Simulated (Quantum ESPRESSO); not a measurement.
## The (110) face of zinc-blende ZnS (10-atom slab): surface electronic structure

Aim: the bands that angle-resolved photoemission would see on the (110) face of zinc-blende ZnS (10-atom slab), and the vacuum level.

Method: DFT, PBEsol, plane waves, ultrasoft GBRV pseudopotentials, scalar-relativistic, in Quantum ESPRESSO 7.5.

## (1) Set-up

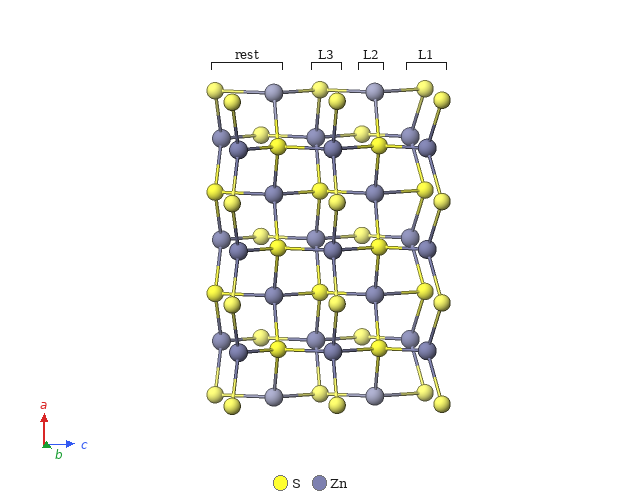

Start, viewed from the side, with the c axis across the page; sulfur yellow, zinc blue. 2×1×1 cells are drawn. Some periodic images of atoms are drawn too.

The cell holds 10 atoms: 5 S and 5 Zn. Cell: a = 3.825 Å, b = 5.409 Å, c = 21.949 Å, α = 90.0°, β = 90.0°, γ = 90.0°. It derives from ZnS. How the cell was made: stoichiometric; both faces alike; atomic planes: 5. Regions: L1, 2 atoms (1 Zn and 1 S); L2, 2 atoms (1 Zn and 1 S); L3, 2 atoms (1 Zn and 1 S); rest, 4 atoms (2 Zn and 2 S). Vacuum lies along c.

## (2) Relaxation

The cut or typed positions aren't at rest, and spectra shift with geometry, so the relaxation comes first. 2 atoms are held to stand for the bulk.

The input, relax.in:

```
&control
  calculation = 'relax'
  prefix = 'pes'
  outdir = './tmp'
  pseudo_dir = './pp'
  tprnfor = .true.
  nstep = 45
  forc_conv_thr = 0.00117
/
&system
  ibrav = 0
  nat = 10
  ntyp = 2
  ecutwfc = 40.0
  ecutrho = 200.0
  occupations = 'smearing'
  nbnd = 75
  smearing = 'fd'
  degauss = 0.00147
/
&electrons
  conv_thr = 6e-08
  mixing_beta = 0.3
  electron_maxstep = 120
  mixing_mode = 'local-TF'
/
&ions
/
ATOMIC_SPECIES
S 32.0600 s_pbesol_v1.4.uspp.F.UPF
Zn 65.3800 zn_pbesol_v1.uspp.F.UPF
CELL_PARAMETERS angstrom
 3.824740579 0.000000000 0.000000000
 0.000000000 5.409000000 0.000000000
 0.000000000 0.000000000 21.949481159
ATOMIC_POSITIONS crystal
S 0.500000000 0.250000000 0.681085856
Zn 0.000000000 0.000000000 0.662862190
Zn 0.500000000 0.500000000 0.587125991
S 1.000000000 0.750000000 0.587125991
Zn 0.000000000 0.000000000 0.500000000 0 0 0
S 0.500000000 0.250000000 0.500000000 0 0 0
Zn 0.500000000 0.500000000 0.412874009
S 1.000000000 0.750000000 0.412874009
Zn 0.000000000 0.000000000 0.337137810
S 0.500000000 0.250000000 0.318914144
K_POINTS automatic
6 4 1 0 0 0
```

Started as:

```bash
$ OMP_NUM_THREADS=1 mpirun -n 4 pw.x -nk 2 -in relax.in > relax.out
```

The log of the run:

```text
Program PWSCF v.7.5 starts

     This program is part of the open-source Quantum ESPRESSO suite
     for quantum simulation of materials; please cite
         "P. Giannozzi et al., J. Phys.:Condens. Matter 21 395502 (2009);
         "P. Giannozzi et al., J. Phys.:Condens. Matter 29 465901 (2017);
         "P. Giannozzi et al., J. Chem. Phys. 152 154105 (2020);
          URL
     in publications or presentations arising from this work. More details at

     Parallel version (MPI & OpenMP), running on       4 processor cores
     Number of MPI processes:                 4
     Threads/MPI process:                     1

     MPI processes distributed on     1 nodes
     600580 MiB available memory on the printing compute node when the environment starts

     Current dimensions of program PWSCF are:
     Max number of different atomic species (ntypx) = 10
     Max number of k-points (npk) =  40000
     Max angular momentum in pseudopotentials (lmaxx) =  4
     Message from routine setup:
     using ibrav=0 with symmetry is DISCOURAGED, use correct ibrav instead

     K-points division:     npool     =       2
     R & G space division:  proc/nbgrp/npool/nimage =       2
     Subspace diagonalization in iterative solution of the eigenvalue problem:
     a serial algorithm will be used

     Parallelization info
     --------------------
     sticks:   dense  smooth     PW     G-vecs:    dense   smooth      PW
     Min         587     472    138                73104    52426    8362
     Max         588     473    139                73105    52429    8365
     Sum        1175     945    277               146209   104855   16727

     Using Slab Decomposition

     bravais-lattice index     =            0
     lattice parameter (alat)  =       7.2277  a.u.
     unit-cell volume          =    3064.3603 (a.u.)^3
     number of atoms/cell      =           10
     number of atomic types    =            2
     number of electrons       =       130.00
     number of Kohn-Sham states=           75
     kinetic-energy cutoff     =      40.0000  Ry
     charge density cutoff     =     200.0000  Ry
     scf convergence threshold =      6.0E-08
     mixing beta               =       0.3000
     number of iterations used =            8  local-TF  mixing
     energy convergence thresh.=      1.0E-04
     force convergence thresh. =      1.2E-03
     Exchange-correlation= SLA  PW   PSX  PSC
                           (   1   4  10   8   0   0   0)
     nstep                     =           45

     celldm(1)=   7.227712  celldm(2)=   0.000000  celldm(3)=   0.000000
     celldm(4)=   0.000000  celldm(5)=   0.000000  celldm(6)=   0.000000

     crystal axes: (cart. coord. in units of alat)
               a(1) = (   1.000000   0.000000   0.000000 )
[...]
k = 0.3333-0.3536 0.0000 ( 13100 PWs)   bands (ev):

[...]
k =-0.5000 0.0000 0.0000 ( 13082 PWs)   bands (ev):

[...]
k =-0.5000 0.1768 0.0000 ( 13096 PWs)   bands (ev):

  -125.2519-125.2519-125.2315-125.1114-125.1114 -79.6624 -79.6624 -79.5738
[...]
4.5457   5.7700   6.2023

          k =-0.5000-0.3536 0.0000 ( 13164 PWs)   bands (ev):

  -125.2519-125.2519-125.2315-125.1114-125.1114 -79.6624 -79.6624 -79.5738
[...]
-3.2145  -2.9178  -2.7559  -2.1165  -2.0432  -2.0185  -1.7641  -1.3047
    -1.1749   2.7566   3.4746   3.5843   4.3379   4.3593   4.8352   4.9763
     5.3539   5.8958   5.9934

     the Fermi energy is     0.3136 ev

!    total energy              =   -2426.75477585 Ry
     estimated scf accuracy    <          2.8E-10 Ry
     smearing contrib. (-TS)   =       0.00000000 Ry
     internal energy E=F+TS    =   -2426.75477585 Ry

     The total energy is F=E-TS. E is the sum of the following terms:
     one-electron contribution =   -9470.22551752 Ry
     hartree contribution      =    4733.90744075 Ry
     xc contribution           =    -250.54043149 Ry
     ewald contribution        =    2560.10373242 Ry

     convergence has been achieved in  11 iterations

[...]
Forces acting on atoms (cartesian axes, Ry/au):

[...]
atom    9 type  2   force =     0.00000000    0.00179249   -0.00157893
     atom   10 type  1   force =     0.00000000    0.00133650   -0.00045862

     Total force =     0.004296     Total SCF correction =     0.000083
     Energy error            =      4.6E-05 Ry
     Gradient error          =      1.8E-03 Ry/Bohr

     number of scf cycles    =  20
     number of bfgs steps    =  19

     energy             old  =   -2426.7547296829 Ry
     energy             new  =   -2426.7547758486 Ry

     CASE: energy            _new < energy            _old

     new trust radius        =       0.0069624965 bohr
     new conv_thr            =       0.0000000006 Ry

ATOMIC_POSITIONS (crystal)
[...]
Zn               0.0000000000        0.0000000000        0.5000000000    0   0   0
S                0.5000000000        0.2500000000        0.5000000000    0   0   0
[...]
Zn               0.0000000000        0.0620089372        0.3491140741
S                0.5000000000        0.2555618569        0.3235608287

     XML data file
     NEW-OLD atomic charge density approx. for the potential

[...]
total cpu time spent up to now is     1233.1 secs

     per-process dynamical memory:   141.3 Mb

     Self-consistent Calculation

     iteration #  1     ecut=    40.00 Ry     beta= 0.30
[...]
Threshold (ethr) on eigenvalues was too large:
     Diagonalizing with lowered threshold

     Davidson diagonalization with overlap
     ethr =  2.80E-09,  avg # of iterations =  6.0

     negative rho (up, down):  1.170E-03 0.000E+00

     total cpu time spent up to now is     1246.6 secs

     total energy              =   -2426.75480640 Ry
     estimated scf accuracy    <       0.00000378 Ry

     iteration #  2     ecut=    40.00 Ry     beta= 0.30
     Davidson diagonalization with overlap
     ethr =  2.91E-09,  avg # of iterations =  1.0

     negative rho (up, down):  1.163E-03 0.
```

Wall time 26 min (4 MPI ranks of Intel Xeon 6975P-C (Granite Rapids), shared host).

The run was cut off at its time limit.

(Part 1 of 4 ends here.)

[Logs are printed without paths, hosts, clocks, repeated set-up lines and the standing remarks that a program may print on its own settings, such as how far it seeks lower states.]

[Hosts, paths, dates, database ids (printed as entryN), source tags and the programs' standing remarks are cut or masked in the printed files.]

[Maps of the electrostatic potential energy from the unnamed code leave out the sawtooth potential of an applied field or a dipole correction, so their vacuum need not be flat; work functions include it.]
